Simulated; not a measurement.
# Layer-resolved density of states of Na/Hf(0001)

The density of states of Na/Hf(0001), projected onto the atoms of each layer (PBE, 6 × 6 k-points in the plane). Symbols along the top name the layers, the dashed line is the Fermi level. The brightest or darkest 1 % of values share one colour.

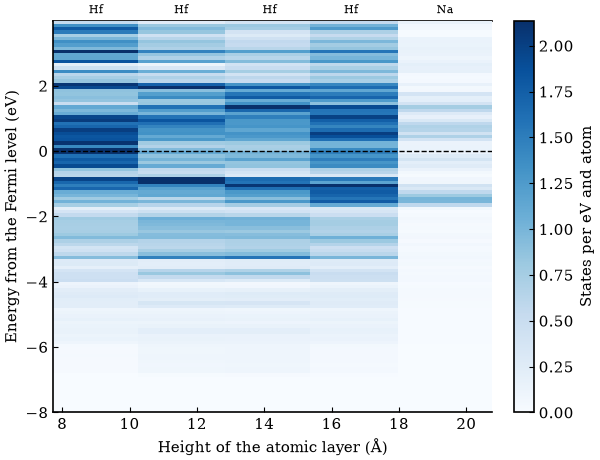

The filled Na states in this window gather around −1.3 eV: 67 % of them lie within 0.75 eV of it. Within 1 eV of the Fermi level the Hf layer at 9.0 Å has the most states, 1.68 per eV and atom, and the Na layer at 19.4 Å the fewest, 0.29. There is one Na atom to 17.7 Å² of surface. Na sits on the upper face alone, in fcc hollows; whether it would rather sit elsewhere isn't told here. The lower face is bare. Spin–orbit coupling is left out.

Unless a measurement is named, the values are calculated.

Run time: 32 min on 4 threads of Arm Neoverse V1, shared host (relaxation of atoms and DOS, PBE, NaHf8, 18 atoms, k-mesh 6×6×1, cutoff 420 eV).
